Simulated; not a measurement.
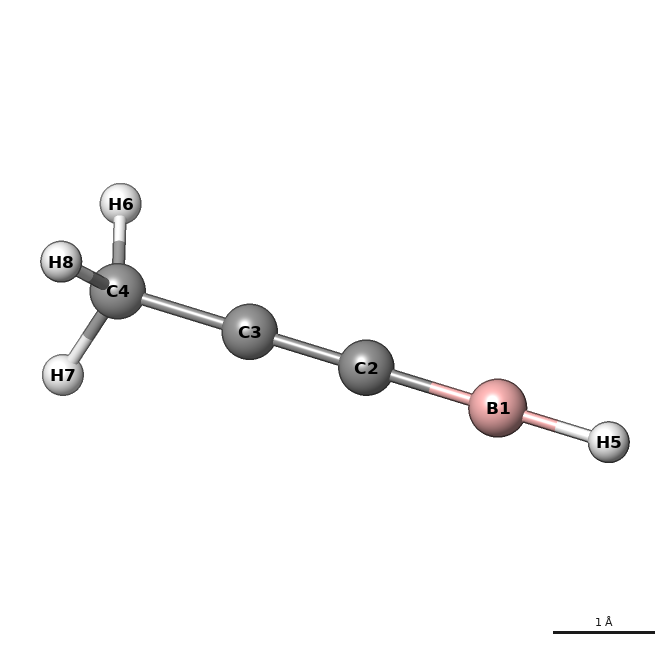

The view is orthographic, and the bar gives the scale. Charge +1, singlet. Computed geometry: PBE-D4/def2-SVP optimisation. No frequency run is at hand to confirm it as a minimum.

Write Cartesian coordinates in Å in the frame of the picture: x to the right, y up, z towards the viewer, origin at the mean of the atomic positions.

```xyz
8
C3H4B
B    2.36  -0.73   0.61
C    1.05  -0.32   0.27
C   -0.11   0.03  -0.03
C   -1.42   0.44  -0.37
H    3.47  -1.07   0.90
H   -1.40   1.31  -1.06
H   -1.97  -0.40  -0.87
H   -1.99   0.73   0.55
```

Cost: the calculation behind this (8 atoms in its input) took 10 s of wall time on 2 threads of Arm Neoverse V1. The host was shared, so the time is rough. The program was a development build.
